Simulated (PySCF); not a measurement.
## Electronic structure of CH$_{5}$NO$_{2}$Si (SMILES O=CN[SiH2]O) in real space

Input file:

```
{"job": {"kind": "nmr", "xc": "PBE0", "basis": "pcSseg-1"}, "charge": 0, "multiplicity": 1}
O      1.140369     0.736996    -1.387826
C      1.446602     0.207353    -0.340985
N      0.585156    -0.276901     0.563719
Si    -1.185634    -0.231628     0.397533
O     -1.497999     0.478751    -1.004223
H      2.508929     0.086922    -0.056093
H      0.995471    -0.687575     1.384954
H     -1.614340    -1.627176     0.400476
H     -1.661885     0.564138     1.524663
H     -0.707786     0.753773    -1.504746
```

Launched as:

```sh
OMP_NUM_THREADS=1 python probes_run.py task.json out
```

Geometry: GFN2-xTB.

These are results of PySCF, PBE0/pcSseg-1, SCF density, gas phase, non-relativistic, not measurements.

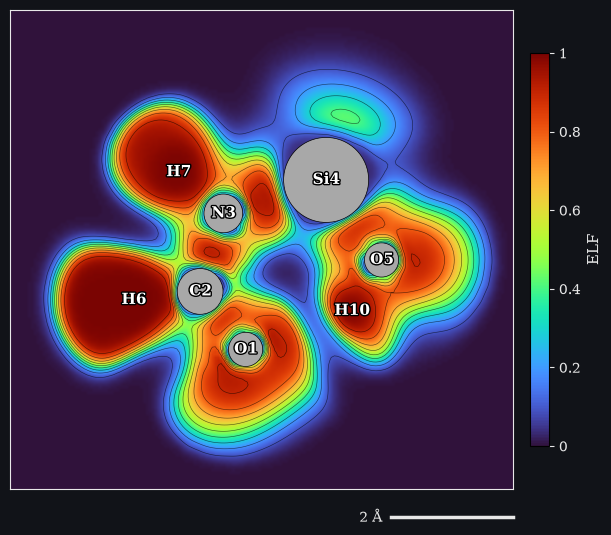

Figure 1. ELF on the plane of atoms Si4, O5 and H10. Grey discs cover the atomic cores.

**Describe what can be read from this map.**

Atoms in the plane: O, C, N, Si and H. C–O (1.21 Å): the ELF peaks at about 0.85 between the atoms: a short, multiple covalent bond. C–N (1.34 Å): the ELF peaks at about 0.90 between the atoms: a covalent bond. Si–O (1.60 Å): the ELF peaks at about 0.85 between the atoms, as expected for a polar covalent bond. Si–N (1.78 Å): the ELF peaks at about 0.95 between the atoms (a shared but strongly polarised pair). O–H (0.97 Å): the ELF climbs to about 1 towards the hydrogen, as it does in any bond to H (a covalent bond by its length). The ELF also peaks beside O1 and O5, away from the bonds: lone-pair regions.

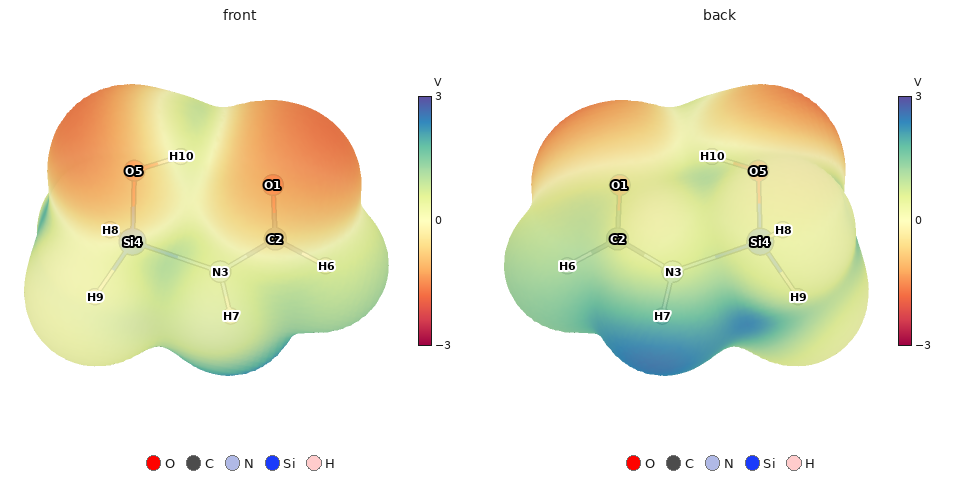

Figure 2. The electrostatic potential painted on the density surface at 0.002 e/bohr³, seen from the front and from behind; red is negative and blue positive.

**Where is the surface potential most negative and most positive?**

The most negative region (about −1.7 V, or −39 kcal/mol for a unit charge) lies over O1, the most positive (about +2.5 V, or +58 kcal/mol for a unit charge) over H7. O1 is a likely acceptor of a hydrogen bond.

**How polar is the molecule by this calculation?**

Its dipole moment is 4.05 D.

Timing: the PBE0/pcSseg-1 NMR shielding run behind this (10 atoms in its input) took 21 s of wall time on one thread of Arm Neoverse N1, with a peak memory of 0.52 GiB. The host was shared with other jobs, which can slow a run.
